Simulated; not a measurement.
# Single-point calculation of NdSb

- system: NdSb (P-6m2, 4 atoms in the cell)
- method: DFT PBE, scalar-relativistic, plane waves, PAW

The structure was built on a prototype by a generator; it need not be a known phase. The run did not end well. It belongs to a series of runs on one base structure; here: antiferromagnetic, doubled cell, propagation vector (0, 1/2, 0).

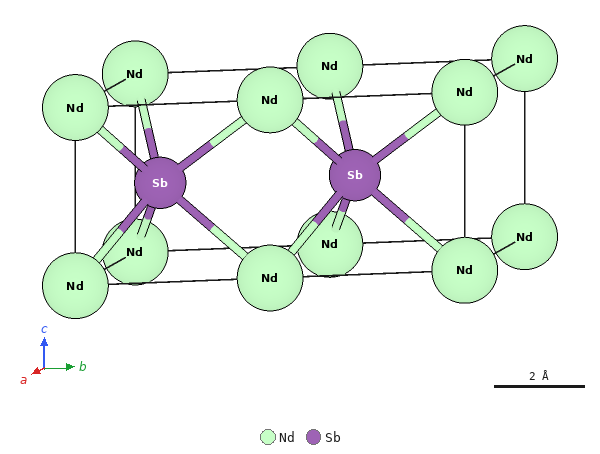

*The structure (ball-and-stick view of the cell of the calculation, seen slightly off an axis). An atom can appear more than once, as a periodic image.*

Input:
```yaml
crystal:
  lattice:
    - [4.4350797227, 0.0, 0.0]
    - [-4.4350797228, 7.6817834153, 0.0]
    - [0.0, 0.0, 4.0242194397]
  atoms:
    - { symbol: Nd, position: [1.0, 1.0, 0.0], spin: 3.0 }
    - { symbol: Sb, position: [0.6666666667, 0.1666666667, 0.5] }
    - { symbol: Nd, position: [1.0, 0.5, 0.0], spin: -3.0 }
    - { symbol: Sb, position: [0.6666666667, 0.6666666667, 0.5] }
basis:
  ecutwfc: 420
  ecutrho_ratio: 4
kpoints:
  mp_grid: { grid: [10, 5, 8] }
hamiltonian:
  xc: pbe
scf:
  occupations: { method: gaussian, width: 0.05 }
output:
  forces: true
  stress: true
  eigenvalues: true
  populations: true
magnetization:
  spin_polarized: true
```

Command:
```bash
dft run input.yaml --threads 2 --pin off --max-ram 2662MiB --backend cpu --events-out ev --progress --plain --runs-dir out
```

Output:
```
Warning: where an SCF of this run starts from atoms to list the orders of its open shells, Nd (site 0, from 0) starts with 3.13 μB on its 4f shell, in the place of the 3.00 μB that the deck gives it: an open f shell starts with all that it can hold by Hund's first rule. To start from spheres of the given moment, type scf.initial_density.shell_occupations: []
Warning: where an SCF of this run starts from atoms to list the orders of its open shells, Nd (site 2, from 0) starts with -3.13 μB on its 4f shell, in the place of the -3.00 μB that the deck gives it: an open f shell starts with all that it can hold by Hund's first rule. To start from spheres of the given moment, type scf.initial_density.shell_occupations: []
Nd: projections on atomic orbitals take those of the free atom [Kr 4d10] 4f4 5s2 5p6 5d0 6s2, of charge +0.00 (hamiltonian.pseudopotentials.projection_atoms); the dataset's partial waves leave at most 1.1e-3 of an orbital's norm unspanned inside its sphere
band count auto-derived: 45 (N_el = 58.0; filled up to band 29; 39 by the electrons, moments and atoms)
Engine: dft, aarch64-unknown-linux-gnu
Pseudopotentials: kind: paw
Pseudopotential: Nd, paw, valence charge 14, recommended cutoff 420 eV (normal), Nd.paw
Pseudopotential: Sb, paw, valence charge 15, recommended cutoff 420 eV (normal), Sb.paw
Functional definition: PBE
  parameter kappa = 0.804
  parameter beta = 0.06672455060314922
  exchange = pbe_x(kappa = kappa, mu = beta*pi^2/3)
  correlation = pbe_c(beta = beta)
Crystal: 4 atoms, lattice volume = 137.102 Å³
Basis set: ecut = 420 eV, 2671 PW (Γ), exchange–correlation on 60×120×54 points (8 copies of the dense FFT grid, shifted against one another)
Bands: 45, of which v1, the nominal top of the filled ones, is band 29 counted from 1 (28 counted from 0)
Symmetry: 4 space group operations
Space group: Pmm2 (ITA 25), of the structure as read, at distance tolerance 5.2e-5 Å
Magnetic group: BNS 25.64 (UNI 162), of the structure as read, at distance tolerance 5.2e-5 Å
k-points: 90 of 400 (time reversal used)
Non-local potential: Nd, projectors of the file, l = 0: 3, l = 1: 2, l = 2: 2, l = 3: 3
Non-local potential: Sb, projectors of the file, l = 0: 2, l = 1: 2, l = 2: 2, l = 3: 2
PAW form: soft (Blöchl's): semilocal exchange-correlation on the pseudo side does not see the compensation charge
PAW one-centre angular grid: Nd, 590 points (default); XC on 64 Gauss nodes
PAW one-centre angular grid: Sb, 590 points (default); XC on 64 Gauss nodes
Initial density: superposition of atomic densities (chi_scale 0.1, normalization cell, long waves kept (reshape's long-wave potential 0.00 eV rms))
Starting moments: Σ|m| = 6 μB on 2 of 4 sites
Starting magnetic order: antiferromagnet; a translation exchanges its spin sublattices: spin-degenerate at every k-point
Initial wavefunctions: pseudopotential atomic-orbital guess
Functional: x = pbe(κ = 0.804, μ = 0.2195149727645171), c = pbe(β = 0.06672455060314922)
SCF iter   1: F=—  HF=-27648.277527 eV  |F-HF|=—  |Δ(HF+E_count)|=         —  Δρ=4.73e-2 (↑4.73e-2 ↓4.73e-2)  dr2=5.65e0  dr2_m=2.22e0  M=0.000 μB ∫|m|=7.033 μB  β_m=0.30  ethr=3.10e-3  ⟨swp⟩=6.2  Hψ=30352  notcnv=0  defer=13
Mixer restart at iter 1: flushing history
preconditioner: auto → Kerker (q_TF=auto, 2.364 Å⁻¹)  [metal: Δε(μ)=0.001 eV  Ē_g=3.782 eV  σ=0.050 eV  W_gap=0.01  n_scr=36 (ndim 8)  ℏωp=14.9 eV  f_vac=0.000  D(μ)=2.96/eV (n_scr^D=16)]
spin=Collinear: Kerker preconditioning applied to the charge; magnetization (m = ρ↑ − ρ↓) channel mixes plain (no charge-response kernel on spin).
SCF iter   2: F=—  HF=-27641.172578 eV  |F-HF|=—  |Δ(HF+E_count)|=    7.10e0  Δρ=3.24e-2 (↑3.24e-2 ↓3.24e-2)  dr2=2.65e0  dr2_m=1.04e0  M=0.000 μB ∫|m|=7.041 μB  β_m=0.58  ethr=3.10e-3  ⟨swp⟩=2.8  Hψ=12673  notcnv=0  defer=1770
SCF iter   3: F=—  HF=-27634.269780 eV  |F-HF|=—  |Δ(HF+E_count)|=    6.90e0  Δρ=6.07e-3 (↑6.07e-3 ↓6.07e-3)  dr2=2.22e-1  dr2_m=1.88e-2  M=-0.000 μB ∫|m|=7.130 μB  β_m=0.67  ethr=3.10e-3  ⟨swp⟩=3.1  Hψ=16427  notcnv=0  defer=1980
SCF iter   4: F=—  HF=-27633.714868 eV  |F-HF|=—  |Δ(HF+E_count)|=   5.55e-1  Δρ=2.20e-3 (↑2.20e-3 ↓2.20e-3)  dr2=5.02e-2  dr2_m=1.03e-3  M=-0.000 μB ∫|m|=7.186 μB  β_m=0.84  ethr=3.83e-4  ⟨swp⟩=4.7  Hψ=16575  notcnv=0  defer=1382
SCF iter   5: F=—  HF=-27633.675932 eV  |F-HF|=—  |Δ(HF+E_count)|=   3.89e-2  Δρ=8.51e-4 (↑8.51e-4 ↓8.51e-4)  dr2=9.51e-3  dr2_m=4.57e-5  M=-0.000 μB ∫|m|=7.222 μB  β_m=0.90  ethr=8.66e-5  ⟨swp⟩=2.6  Hψ=12770  notcnv=0  defer=1382
SCF iter   6: F=—  HF=-27633.680487 eV  |F-HF|=—  |Δ(HF+E_count)|=         —  Δρ=1.51e-2 (↑1.51e-2 ↓1.51e-2)  dr2=8.20e-2  dr2_m=1.44e-1  M=0.000 μB ∫|m|=7.117 μB  β_m=0.90  ethr=1.64e-5  ⟨swp⟩=2.8  Hψ=14378  notcnv=0  defer=1213
Mixer restart at iter 6: flushing history
SCF iter   7: F=—  HF=-27634.681164 eV  |F-HF|=—  |Δ(HF+E_count)|=         —  Δρ=7.20e-3 (↑7.20e-3 ↓7.19e-3)  dr2=1.63e-1  dr2_m=3.14e-2  M=-0.000 μB ∫|m|=6.874 μB  β_m=0.90  ethr=1.64e-5  ⟨swp⟩=4.1  Hψ=18968  notcnv=0  defer=946
Mixer restart at iter 7: flushing history
SCF iter   8: F=—  HF=-27634.678733 eV  |F-HF|=—  |Δ(HF+E_count)|=         —  Δρ=3.95e-3 (↑3.95e-3 ↓3.94e-3)  dr2=3.50e-2  dr2_m=1.01e-2  M=-0.000 μB ∫|m|=6.935 μB  β_m=0.90  ethr=1.64e-5  ⟨swp⟩=4.1  Hψ=20209  notcnv=0  defer=1139
Mixer restart at iter 8: flushing history
SCF iter   9: F=—  HF=-27634.700612 eV  |F-HF|=—  |Δ(HF+E_count)|=   2.19e-2  Δρ=1.86e-3 (↑1.86e-3 ↓1.86e-3)  dr2=9.27e-3  dr2_m=2.23e-3  M=-0.000 μB ∫|m|=6.895 μB  β_m=0.74  ethr=1.64e-5  ⟨swp⟩=4.0  Hψ=18988  notcnv=0  defer=1334
SCF iter  10: F=—  HF=-27634.685044 eV  |F-HF|=—  |Δ(HF+E_count)|=   1.56e-2  Δρ=8.15e-4 (↑8.15e-4 ↓8.15e-4)  dr2=1.65e-3  dr2_m=3.70e-4  M=-0.000 μB ∫|m|=6.922 μB  β_m=0.87  ethr=1.60e-5  ⟨swp⟩=2.9  Hψ=16507  notcnv=0  defer=1388
SCF iter  11: F=—  HF=-27634.690573 eV  |F-HF|=—  |Δ(HF+E_count)|=   5.53e-3  Δρ=3.18e-4 (↑3.18e-4 ↓3.16e-4)  dr2=6.14e-4  dr2_m=3.62e-5  M=0.000 μB ∫|m|=6.941 μB  β_m=0.94  ethr=2.84e-6  ⟨swp⟩=2.0  Hψ=14990  notcnv=0  defer=1388
SCF iter  12: F=—  HF=-27634.690586 eV  |F-HF|=—  |Δ(HF+E_count)|=   1.36e-5  Δρ=6.01e-5 (↑6.01e-5 ↓5.61e-5)  dr2=1.03e-5  dr2_m=1.36e-6  M=-0.000 μB ∫|m|=6.941 μB  β_m=0.97  ethr=1.06e-6  ⟨swp⟩=2.0  Hψ=13475  notcnv=0  defer=1388
SCF iter  13: F=—  HF=-27634.553898 eV  |F-HF|=—  |Δ(HF+E_count)|=   1.37e-1  Δρ=9.28e-5 (↑7.75e-5 ↓9.28e-5)  dr2=3.35e-5  dr2_m=3.30e-6  M=-0.000 μB ∫|m|=6.941 μB  β_m=0.97  ethr=1.77e-8  ⟨swp⟩=3.2  Hψ=18202  notcnv=0  defer=1388
SCF iter  14: F=—  HF=-27634.553901 eV  |F-HF|=—  |Δ(HF+E_count)|=   2.41e-6  Δρ=4.29e-5 (↑4.29e-5 ↓4.03e-5)  dr2=9.78e-6  dr2_m=6.69e-7  M=-0.000 μB ∫|m|=6.941 μB  β_m=0.98  ethr=1.77e-8  ⟨swp⟩=2.0  Hψ=12333  notcnv=0  defer=1388
SCF iter  15: F=—  HF=-27634.553902 eV  |F-HF|=—  |Δ(HF+E_count)|=   1.19e-6  Δρ=3.59e-5 (↑9.43e-6 ↓3.59e-5)  dr2=2.52e-6  dr2_m=4.10e-7  M=0.000 μB ∫|m|=6.940 μB  β_m=0.82  ethr=1.69e-8  ⟨swp⟩=2.0  Hψ=11339  notcnv=0  defer=1388
SCF iter  16: F=—  HF=-27634.553902 eV  |F-HF|=—  |Δ(HF+E_count)|=   1.34e-7  Δρ=1.52e-5 (↑1.51e-5 ↓1.52e-5)  dr2=8.04e-7  dr2_m=1.33e-7  M=-0.000 μB ∫|m|=6.940 μB  β_m=0.91  ethr=4.34e-9  ⟨swp⟩=2.0  Hψ=13326  notcnv=0  defer=1388
SCF iter  17: F=—  HF=-27634.553904 eV  |F-HF|=—  |Δ(HF+E_count)|=   1.96e-6  Δρ=6.23e-6 (↑3.97e-6 ↓6.23e-6)  dr2=1.61e-7  dr2_m=1.20e-8  M=-0.000 μB ∫|m|=6.940 μB  β_m=0.95  ethr=1.39e-9  ⟨swp⟩=2.0  Hψ=13438  notcnv=0  defer=1388
SCF iter  18: F=—  HF=-27634.553904 eV  |F-HF|=—  |Δ(HF+E_count)|=   1.77e-7  Δρ=3.14e-6 (↑2.92e-6 ↓3.14e-6)  dr2=6.74e-8  dr2_m=2.67e-9  M=-0.000 μB ∫|m|=6.939 μB  β_m=0.93  ethr=2.77e-10  ⟨swp⟩=2.0  Hψ=13406  notcnv=0  defer=1388
SCF iter  19: F=—  HF=-27634.553904 eV  |F-HF|=—  |Δ(HF+E_count)|=   1.02e-9  Δρ=1.71e-6 (↑1.38e-6 ↓1.71e-6)  dr2=1.81e-8  dr2_m=8.05e-10  M=-0.000 μB ∫|m|=6.939 μB  β_m=0.95  ethr=1.16e-10  ⟨swp⟩=2.1  Hψ=12889  notcnv=0  defer=1388
SCF iter  20: F=—  HF=-27634.553904 eV  |F-HF|=—  |Δ(HF+E_count)|=  7.46e-10  Δρ=4.48e-7 (↑2.89e-7 ↓4.48e-7)  dr2=9.69e-10  dr2_m=5.37e-11  M=-0.000 μB ∫|m|=6.939 μB  β_m=0.98  ethr=3.12e-11  ⟨swp⟩=2.2  Hψ=10928  notcnv=0  defer=1388
SCF iter  21: F=-27634.553904 eV  HF=-27634.553904 eV  |F-HF|=4.43e-9  |Δ(HF+E_count)|=  5.06e-10  Δρ=1.48e-6 (↑5.85e-7 ↓1.48e-6)  dr2=4.46e-9  dr2_m=7.69e-10  M=0.000 μB ∫|m|=6.939 μB  ethr=1.67e-12  ⟨swp⟩=10.3  Hψ=38361  notcnv=0
SCF 1 converged in 21 iterations: F = -27634.553904 eV  dr2 = 4.46e-9
  greatest PAW one-centre occupation: 0.995 electrons in one spin orbital (limit 2), on the Sb atom at site 3 (counted from 0), in its partial waves of l = 2
Symmetry: 2 space group operations
k-points: 130 of 400 (time reversal used)
SCF iter   1: F=—  HF=-27648.277628 eV  |F-HF|=—  |Δ(HF+E_count)|=         —  Δρ=4.73e-2 (↑4.73e-2 ↓4.73e-2)  dr2=5.65e0  dr2_m=2.22e0  M=0.000 μB ∫|m|=7.033 μB  β_m=0.30  ethr=3.10e-3  ⟨swp⟩=6.2  Hψ=44415  notcnv=0  defer=28
Mixer restart at iter 1: flushing history
spin=Collinear: Kerker preconditioning applied to the charge; magnetization (m = ρ↑ − ρ↓) channel mixes plain (no charge-response kernel on spin).
SCF iter   2: F=—  HF=-27641.039453 eV  |F-HF|=—  |Δ(HF+E_count)|=    7.24e0  Δρ=3.24e-2 (↑3.24e-2 ↓3.24e-2)  dr2=2.65e0  dr2_m=1.04e0  M=0.000 μB ∫|m|=7.041 μB  β_m=0.58  ethr=3.10e-3  ⟨swp⟩=2.8  Hψ=18042  notcnv=0  defer=2532
SCF iter   3: F=—  HF=-27634.134492 eV  |F-HF|=—  |Δ(HF+E_count)|=    6.90e0  Δρ=6.11e-3 (↑6.11e-3 ↓6.11e-3)  dr2=2.22e-1  dr2_m=1.93e-2  M=-0.000 μB ∫|m|=7.129 μB  β_m=0.67  ethr=3.10e-3  ⟨swp⟩=3.1  Hψ=23746  notcnv=0  defer=2852
SCF iter   4: F=—  HF=-27633.577775 eV  |F-HF|=—  |Δ(HF+E_count)|=   5.57e-1  Δρ=2.20e-3 (↑2.20e-3 ↓2.20e-3)  dr2=5.01e-2  dr2_m=1.02e-3  M=-0.000 μB ∫|m|=7.186 μB  β_m=0.84  ethr=3.83e-4  ⟨swp⟩=4.7  Hψ=23905  notcnv=0  defer=2010
SCF iter   5: F=—  HF=-27633.538628 eV  |F-HF|=—  |Δ(HF+E_count)|=   3.91e-2  Δρ=8.54e-4 (↑8.54e-4 ↓8.54e-4)  dr2=9.58e-3  dr2_m=4.73e-5  M=0.000 μB ∫|m|=7.222 μB  β_m=0.91  ethr=8.65e-5  ⟨swp⟩=2.6  Hψ=18428  notcnv=0  defer=2010
SCF iter   6: F=—  HF=-27633.543096 eV  |F-HF|=—  |Δ(HF+E_count)|=         —  Δρ=9.03e-3 (↑9.03e-3 ↓8.90e-3)  dr2=7.60e-2  dr2_m=5.03e-2  M=-0.006 μB ∫|m|=7.165 μB  β_m=0.91  ethr=1.65e-5  ⟨swp⟩=2.9  Hψ=20945  notcnv=0  defer=1752
Mixer restart at iter 6: flushing history
Step cancelled. What follows is not a result of the run: it is the report of the last solve that finished, which converged after 21 SCF iterations.
Magnetization: 0.0000 μB (29.0000 up, 29.0000 down)
Absolute magnetization: 6.9412 μB (∫|ρ↑−ρ↓|, with the PAW one-centre terms)
Spin contamination: 3.2594 ħ² per cell (⟨S²⟩ above its minimum at these occupations)
Per-site moments (μB) at R_I (Å): [(3.291813851786936, 1.3433339474614658), (-0.016787751137879278, 1.3433339474614658), (-3.2918070425888937, 1.3433339474614658), (0.016785750351099533, 1.3433339474614658)]
Free energy (F): -27634.553904 eV
Harris-Foulkes:  -27634.553904 eV  (|F-HF|=4.43e-9)
Internal energy: -27634.543745 eV  (E = F + TS)
E sigma→0 (E₀):  -27634.548825 eV
Entropy (-TS):   -0.010159 eV (-2.540 meV/atom)
Fermi energy:    9.707301 eV
--- Per-component energies (eV) ---
  E_band       = -409.066963
  E_kinetic    = 1127.912980
  E_local      = -5041.117907  (includes V_loc(G=0)·N_el)
  E_nonlocal   = 831.074699
  E_hartree    = 2199.462384
  E_xc         = -723.186048
  E_vxc        = -674.038806  (∫ρ·V_xc dr)
  E_paw        = -20764.343995  (= ΣΔE_a)
  E_vpaw       = -1051.824701  (= ΣTr[D̂ρ^β])
  E_aug_tail   = -0.000003  (compensation charges beyond the density's cutoff)
  E_ewald      = -5264.345856
  E_smearing   = -0.010159  (= −TS)
  E_closure    = 0.000000  (closes the sum)
  Σ components = -27634.553904   (vs F -27634.553904, Δ=0.00e0)
--- Forces (eV/Å), atoms counted from 1 ---
  atom   1  Nd     0.00000000    -0.09142560     0.00000000
  atom   2  Sb    -0.00000000     0.09142474     0.00000000
  atom   3  Nd     0.00000000    -0.09141616     0.00000000
  atom   4  Sb    -0.00000000     0.09142496     0.00000000
  max |Σ_I F_I| component: 7.94e-6 eV/Å
--- Stress (GPa, compression-positive) ---
        0.313093      -0.000000       0.000000
       -0.000000       0.405849      -0.000000
        0.000000      -0.000000      -0.370808
  P = ⅓ Tr σ = 0.1160 GPa (1.160 kbar)
--- Band table (eV; the first three rows and the last of 180) ---
  k-point 0 ↑: bands = ["-27.7196", "-26.2407", "-18.0070", "-18.0039", "-18.0036", "-18.0013", "-18.0006", "-17.9982", "-17.9694", "-17.9692", "-17.9639", "-17.9633", "-8.9962", "-8.9187", "-8.7475", "-7.8685", "-7.8017", "-7.6072", "0.5712", "1.5364", "6.6457", "8.7585", "8.9171", "8.9786", "8.9970", "9.0930", "9.3996", "9.6358", "9.6913", "9.7916", "9.9660", "9.9885", "10.1572", "10.1846", "10.7562", "11.2816", "11.3940", "11.4920", "11.5631", "11.7875", "12.1052", "12.2969", "12.8832", "12.9971", "13.3675"]
  k-point 1 ↑: bands = ["-27.7176", "-26.2384", "-18.0077", "-18.0046", "-18.0037", "-18.0011", "-17.9997", "-17.9966", "-17.9692", "-17.9691", "-17.9640", "-17.9632", "-8.9889", "-8.9134", "-8.7920", "-7.8605", "-7.7955", "-7.6586", "0.7215", "1.5707", "6.7565", "8.7632", "8.8228", "8.8690", "8.9798", "9.0657", "9.1143", "9.2969", "9.4937", "9.7489", "9.9328", "10.0483", "10.0922", "10.4990", "10.9950", "11.2997", "11.3735", "11.4943", "11.5944", "11.8410", "12.0370", "12.2710", "12.6884", "12.7236", "13.2589"]
  k-point 2 ↑: bands = ["-27.7127", "-26.2328", "-18.0093", "-18.0063", "-18.0040", "-18.0022", "-17.9958", "-17.9927", "-17.9690", "-17.9689", "-17.9642", "-17.9629", "-8.9710", "-8.9004", "-8.8970", "-7.8411", "-7.7806", "-7.7792", "1.1209", "1.6511", "6.9993", "7.6577", "8.3825", "8.7046", "8.9264", "8.9892", "9.1250", "9.2853", "9.3480", "9.8561", "9.9751", "10.0279", "10.1029", "10.9498", "11.2566", "11.3546", "11.3869", "11.4855", "11.7571", "11.8089", "11.9048", "12.0331", "12.2792", "12.5026", "13.1841"]
  k-point 89 ↓: bands = ["-27.7025", "-26.2210", "-18.0102", "-18.0085", "-18.0046", "-18.0037", "-17.9887", "-17.9860", "-17.9694", "-17.9671", "-17.9644", "-17.9618", "-9.0060", "-8.9918", "-8.9245", "-7.9008", "-7.8857", "-7.8008", "1.7658", "1.7782", "7.2752", "7.2883", "7.4310", "7.4803", "8.8856", "9.0337", "9.0545", "9.0953", "9.1224", "9.7320", "9.9381", "10.0176", "10.0804", "10.9142", "10.9825", "11.3437", "11.3776", "11.4442", "11.4903", "12.0120", "12.1002", "12.1754", "13.6932", "13.6949", "13.7002"]
End of that report.
Error: SIGTERM received: cancelled by the caller after 6 completed SCF iterations
```

What the run reported:

```json
{"quantity": "outcome", "value": "stopped at the time limit"}
{"quantity": "space group (tolerance 0.01 Å)", "value": "P-6m2 (187)"}
{"quantity": "hardware", "value": "2 threads of Arm Neoverse V2, 24 GiB of memory available, shared host"}
{"quantity": "wall time", "value": "4.1 min (CPU time 8.2 min)"}
{"quantity": "peak memory", "value": "1.3 GiB"}
```

What went wrong:

The run was cut off by its time limit, so the output is incomplete.
